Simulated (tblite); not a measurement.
**Geometry relaxation of WF₆**

System: WF₆.
Method: GFN2-xTB, R-SCC (tblite 0.8.0).

The geometry comes from this level: PBE0-D4/def2-TZVP.

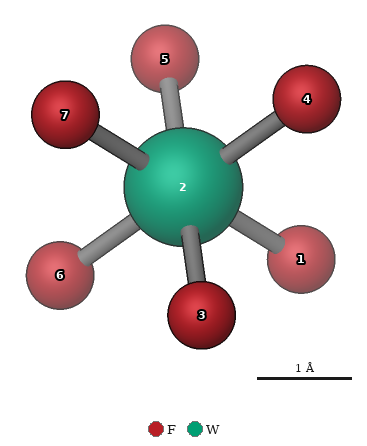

Figure 1. The structure as given in the input (ball-and-stick view, seen at a tilt; atoms are numbered from 1 in the order of the input). Sticks mark near contacts. Bond lengths as drawn: F–W 1.83 Å.

The input (script.py):
```python
# GFN2-xTB geometry optimisation
import json
import numpy as np
from tblite.interface import Calculator
from tblite.interface import symbols_to_numbers
from scipy.optimize import minimize

symbols = list(map(str, np.loadtxt("molecule.xyz", skiprows=2, usecols=0, dtype=str, ndmin=1)))
numbers = np.array(symbols_to_numbers(symbols))
positions = np.loadtxt("molecule.xyz", skiprows=2, usecols=(1, 2, 3), ndmin=2) / 0.5291772

xtb = Calculator("GFN2-xTB", numbers, positions, charge=0, uhf=0)
xtb.set("verbosity", 0)
xtb.set("accuracy", 0.01)
last, frames, energies, grads = [None], [], [], []

def fun(x):
    xtb.update(x.reshape(-1, 3))
    last[0] = xtb.singlepoint(last[0])
    return float(last[0].get('energy')), last[0].get('gradient').ravel()

def show(x):
    e, g = fun(x)
    frames.append(x.reshape(-1, 3).tolist())
    energies.append(e)
    grads.append(g.reshape(-1, 3).tolist())
    print(f"{len(energies) - 1:4d} {e:16.9f} {np.abs(g).max():12.3e} {np.linalg.norm(g):12.3e}")

print("step      energy/Eh       max grad     grad norm")
show(positions.ravel())
opt = minimize(fun, positions.ravel(), jac=True, method="BFGS", callback=show, options={"gtol": 3e-05, "maxiter": 500})
print("converged:", opt.success, "-", opt.message)
fun(opt.x)
wfn = last[0]
final = opt.x.reshape(-1, 3)
print("final geometry (angstrom)")
for s, p in zip(symbols, final * 0.529177210903):
    print(f"{s:<2} {p[0]:12.6f} {p[1]:12.6f} {p[2]:12.6f}")
print(f"E(total): {wfn.get('energy') * 627.5095:.8f} kcal/mol")
eps = np.atleast_2d(wfn.get("orbital-energies")) * 27.211386
occ = np.atleast_2d(wfn.get("orbital-occupations"))
filled = occ.sum(axis=0) if eps.shape[0] == 1 else occ[0]
homo = np.nonzero(filled > 0.5)[0].max()
print(f"HOMO {eps[0, homo]:.4f} eV")
if homo + 1 < eps.shape[1]:
    print(f"LUMO {eps[0, homo + 1]:.4f} eV, gap {eps[0, homo + 1] - eps[0, homo]:.4f} eV")
mu = wfn.get("dipole") * 2.541746
print(f"|mu|: {np.linalg.norm(mu):.4f} D, components " + " ".join(f"{c:.4f}" for c in mu))
q = wfn.get("charges")
print("Charges:", " ".join(f"{s}{i + 1}={c:+.4f}" for i, (s, c) in enumerate(zip(symbols, q))))
out = {k: np.asarray(wfn.get(k)).tolist() for k in ("energy", "gradient", "charges", "dipole", "orbital-energies", "orbital-occupations")}
out.update(symbols=symbols, positions=(positions * 0.529177210903).tolist(), final=final.tolist(), frames=frames, step_energies=energies, grads=grads, success=bool(opt.success))
json.dump(out, open("results.json", "w"))
```

File molecule.xyz:
```
7

F     -1.052560    -0.121830    -1.496370
W      0.000030     0.000000    -0.000010
F     -1.440140    -0.427080     1.051380
F      0.416270    -1.779440    -0.149230
F      1.442130     0.426350    -1.049020
F     -0.420310     1.778520     0.148430
F      1.054590     0.123460     1.494820
```

Run on 1 thread of Arm Neoverse V1, 24 GiB of memory available, shared host.

Launched with:
```bash
python script.py
```

The program's output:
```
step      energy/Eh       max grad     grad norm
   0    -31.307716705    1.026e-03    2.570e-03
   1    -31.307722823    8.748e-04    2.190e-03
   2    -31.307732836    5.451e-04    1.360e-03
   3    -31.307739181    2.826e-05    5.694e-05
converged: True - Optimization terminated successfully.
final geometry (angstrom)
F     -1.054785    -0.122126    -1.499405
W      0.000005    -0.000010    -0.000002
F     -1.443165    -0.427938     1.053472
F      0.417265    -1.783058    -0.149507
F      1.445031     0.427246    -1.051252
F     -0.421044     1.782213     0.148753
F      1.056703     0.123653     1.497942
E(total): -19645.90375957 kcal/mol
HOMO -15.6095 eV
LUMO -8.2441 eV, gap 7.3653 eV
|mu|: 0.0002 D, components 0.0001 -0.0002 -0.0000
Charges: F1=-0.3494 W2=+2.0962 F3=-0.3494 F4=-0.3494 F5=-0.3494 F6=-0.3494 F7=-0.3494
```

Trajectory as extended XYZ (Å, eV, eV/Å), 4 frames, from step=0 to step=3:
```
7
Properties=species:S:1:pos:R:3:forces:R:3 step=0 energy=-851.92637
F    -1.0526   -0.1218   -1.4964   -0.0316  -0.0041  -0.0435
W     0.0000    0.0000    0.0000   -0.0005  -0.0002   0.0001
F    -1.4401   -0.4271    1.0514   -0.0430  -0.0123   0.0301
F     0.4163   -1.7794   -0.1492    0.0138  -0.0518  -0.0040
F     1.4421    0.4264   -1.0490    0.0418   0.0128  -0.0317
F    -0.4203    1.7785    0.1484   -0.0109   0.0528   0.0046
F     1.0546    0.1235    1.4948    0.0304   0.0029   0.0445
7
Properties=species:S:1:pos:R:3:forces:R:3 step=1 energy=-851.92654
F    -1.0529   -0.1219   -1.4968   -0.0271  -0.0036  -0.0370
W     0.0000    0.0000    0.0000   -0.0003  -0.0001   0.0001
F    -1.4406   -0.4272    1.0517   -0.0368  -0.0105   0.0256
F     0.4164   -1.7800   -0.1493    0.0120  -0.0441  -0.0034
F     1.4426    0.4265   -1.0494    0.0355   0.0109  -0.0271
F    -0.4204    1.7791    0.1485   -0.0091   0.0450   0.0039
F     1.0549    0.1235    1.4953    0.0258   0.0024   0.0380
7
Properties=species:S:1:pos:R:3:forces:R:3 step=2 energy=-851.92681
F    -1.0536   -0.1220   -1.4978   -0.0170  -0.0024  -0.0228
W     0.0000    0.0000    0.0000   -0.0001   0.0000   0.0000
F    -1.4416   -0.4275    1.0524   -0.0232  -0.0064   0.0156
F     0.4167   -1.7811   -0.1494    0.0080  -0.0273  -0.0020
F     1.4435    0.4268   -1.0501    0.0217   0.0068  -0.0171
F    -0.4207    1.7803    0.1486   -0.0051   0.0280   0.0025
F     1.0556    0.1235    1.4963    0.0158   0.0013   0.0238
7
Properties=species:S:1:pos:R:3:forces:R:3 step=3 energy=-851.92698
F    -1.0548   -0.1221   -1.4994   -0.0008  -0.0005   0.0002
W     0.0000    0.0000    0.0000    0.0001   0.0002   0.0000
F    -1.4432   -0.4279    1.0535   -0.0010   0.0001  -0.0005
F     0.4173   -1.7831   -0.1495    0.0014   0.0001   0.0003
F     1.4450    0.4273   -1.0513   -0.0006   0.0002  -0.0008
F    -0.4210    1.7822    0.1487    0.0013   0.0006   0.0002
F     1.0567    0.1236    1.4979   -0.0005  -0.0006   0.0007
```

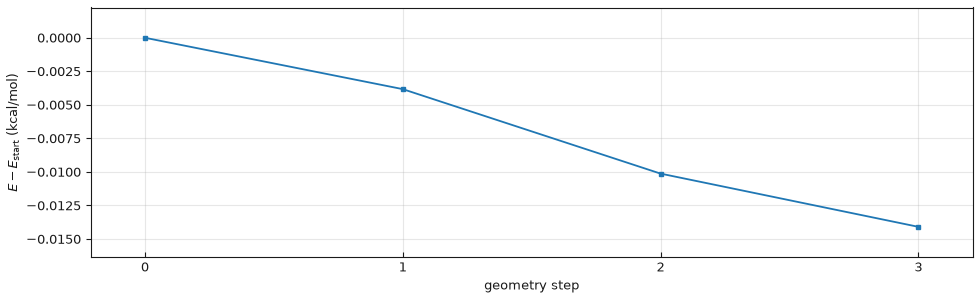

Figure 2. Progress of the relaxation, step by step (steps are counted from 0). No atom moves by more than 0.005 Å after the best rigid fit. Over 3 geometry steps the energy falls by 0.01 kcal/mol. Largest force component: 0.053 eV/Å at the start, 0.0014 eV/Å at the end.

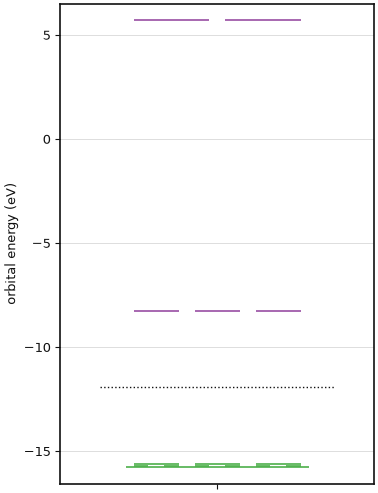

Figure 3. Orbital energies near the frontier; the dotted line parts filled from empty levels, and levels within 0.02 eV of each other stand side by side. Highest filled −15.61 eV, lowest empty −8.24 eV, 7.37 eV apart.

Summary:

- outcome: converged
- total energy: −31.307739 hartree
- basis functions: 33
- largest force: 0.001 eV/Å
- HOMO: −15.61 eV
- LUMO: −8.24 eV
- dipole moment: 0.00 D
- wall time: 0.6 s
- peak memory: 0.083 GiB
